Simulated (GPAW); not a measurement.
# Zr chain with a Se atom bridging one bond: current against bias, fitted and tested on a withheld row

System: Zr chain with a Se atom bridging one bond, 12 Zr and 1 Se in the cell. Cell as run: a = 9.000, b = 9.000, c = 31.400 Å, angles 90.0, 90.0, 90.0°, 13 atoms. From the study “A Zr chain with a Se atom bridging one bond: transmission at several levels”.

Method: GPAW LCAO, PAW setups; Landauer transmission from Green's functions with principal layers (ASE), zero bias; GPAW LCAO, PAW setups; Landauer transmission from Green's functions with principal layers (ASE), zero bias (GPAW 26.7.0). Settings shared by all rows: DZP basis, PBE, grid spacing 0.2 Å, smearing width 0.1 eV, energies (-2, 2, 0.05) eV, broadening 0.0001 eV, 1×1×3 SCF mesh, 11 k-points along the leads, period 10.4 Å, temperature 300 K. The geometry was built from estimated bond lengths and not relaxed, so the numbers describe this model structure. The run had no spin polarisation, so a magnetic state, which chains and small molecules with open shells often have, wasn't tested. The currents use the zero-bias T(E) throughout, which holds only while the bias is small against the distance to the nearest feature. Within about eight thermal energies of the Fermi level ln T(E) bends sharply from one computed energy to the next, or the lead's channel count changes, so the thermal averages, above all the thermopower, rest on an interpolation that may be rough.

Current through one cell, from the zero-bias transmission. not self-consistent under bias; the bias window is split evenly.

The table, with one value held back:

```
bias (V)  current (μA)
     0.1          24.5
     0.2          50.1
     0.5             ?
       1         264.7
     1.5         393.2
       2         507.5
```

Choose a law, fit it, and give the withheld current (bias = 0.5 V).

**Law.** With a transmission fixed at zero bias and a window split evenly, the current is odd in the bias: the first term is the conductance and the next ones follow the change of the transmission across the window. In symbols, I = c1 V + c3 V³ + c5 V⁵, with current in μA.

**Fit.** Least squares on 5 rows gives c1 = 260.653, c3 = 4.1933 and c5 = -1.4834.

```
bias (V)  computed     fit  computed − fit
     0.1      24.5   26.07           -1.57
     0.2      50.1   52.16           -2.06
       1     264.7  263.36            1.34
     1.5     393.2  393.87           -0.67
       2     507.5  507.38            0.12
```

In this fit the linear term is a conductance of 3.36 G₀ (G₀ = 77.48 μS).

**Prediction.** At bias = 0.5 V the law predicts 130.80 μA. The computed value is 130.4 μA, 0.40 below the prediction (0.3 % of it). The row lies between fitted rows, so this is an interpolation. The miss is smaller than the rms residual of the fit, 1.34.

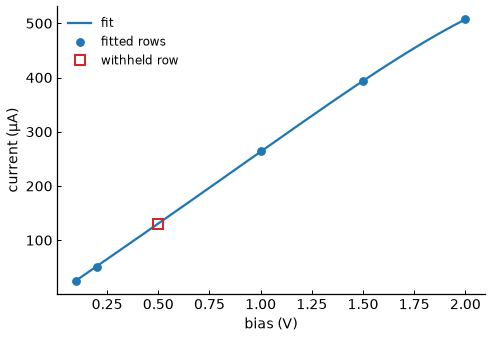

The rows, the fitted law and the withheld row.

Run time: 80 s on 1 thread of AMD EPYC 9R45 (Zen 5), shared host (GPAW, transmission, PBE, LCAO, Zr12Se, 13 atoms, k-mesh 1×1×3, basis dzp, transverse mesh 1×1).

[Logs are printed without paths, hosts, clocks, repeated set-up lines and the standing remarks that a program may print on its own settings, such as how far it seeks lower states.]

[Hosts, paths, dates, database ids (printed as entryN), source tags and the programs' standing remarks are cut or masked in the printed files.]
